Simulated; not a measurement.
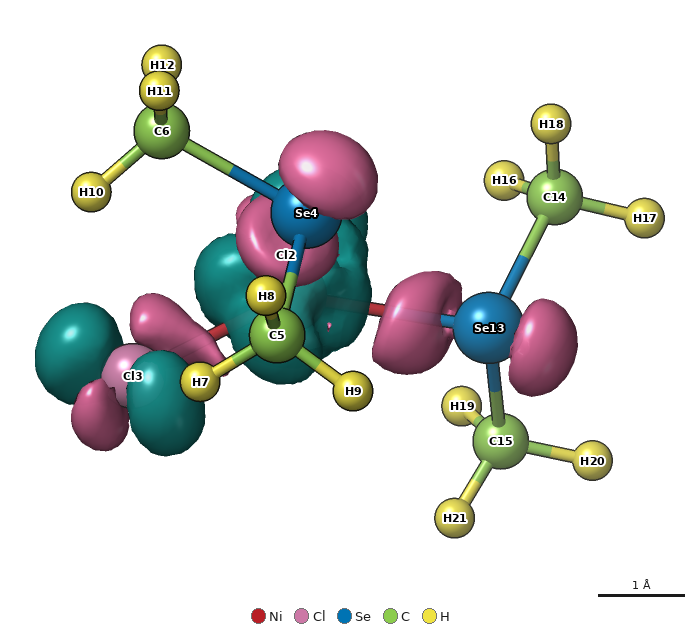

Figure 1: C₄H₁₂Cl₂NiSe₂ (cis-NiCl2(SeMe2)2) (charge +1, doublet). Isosurfaces of the spin density (α minus β) at +0.015 (teal) and −0.015 e/Å³ (pink), seen at an oblique angle.

Geometry: PBE-D4/def2-SVP; ⟨S²⟩ = 0.86, above the pure value of 0.75.

Method: UKS PBE0-D4/def2-TZVP.

| atom | x (Å) | y (Å) | z (Å) |
| --- | --- | --- | --- |
| Ni | 0.6687 | 0.7294 | -0.0060 |
| Cl | 1.9208 | 1.2958 | 1.6240 |
| Cl | 1.1191 | 1.9918 | -1.6646 |
| Se | -1.5924 | 0.5460 | -0.6510 |
| C | -1.5757 | 0.1264 | -2.5588 |
| C | -2.1174 | 2.4265 | -0.7487 |
| H | -0.8672 | 0.8112 | -3.0598 |
| H | -2.6089 | 0.2476 | -2.9356 |
| H | -1.2552 | -0.9266 | -2.6585 |
| H | -1.4395 | 2.9495 | -1.4472 |
| H | -3.1720 | 2.4564 | -1.0838 |
| H | -2.0292 | 2.8408 | 0.2728 |
| Se | 0.6788 | -1.5332 | 0.6632 |
| C | 0.2828 | -1.5301 | 2.5762 |
| C | 2.5965 | -1.9042 | 0.7415 |
| H | 0.9125 | -0.7622 | 3.0620 |
| H | 0.4932 | -2.5458 | 2.9606 |
| H | -0.7919 | -1.2964 | 2.6869 |
| H | 3.0721 | -1.1803 | 1.4276 |
| H | 2.7141 | -2.9498 | 1.0849 |
| H | 2.9905 | -1.7927 | -0.2857 |

Question: Describe the spin distribution.

Answer: The unpaired spin (1 electron) lies mostly on Ni1 (about 1.0), in electrons by Hirshfeld's partition, with opposite, polarisation-induced spin on Se4 and Se13.

Time and hardware: the PBE0-D4/def2-TZVP single point behind this (21 atoms in its input) needed 5.5 s of wall time on one NVIDIA H100 GPU, with 2 threads of AMD EPYC 7R13. The command was `dft run in.yaml --threads 2 --pin off --events-out ev --progress --plain --max-ram 22528MiB --backend cuda --devices 0, --max-vram 18GiB`. The host and GPU were shared, and the program was a development build.
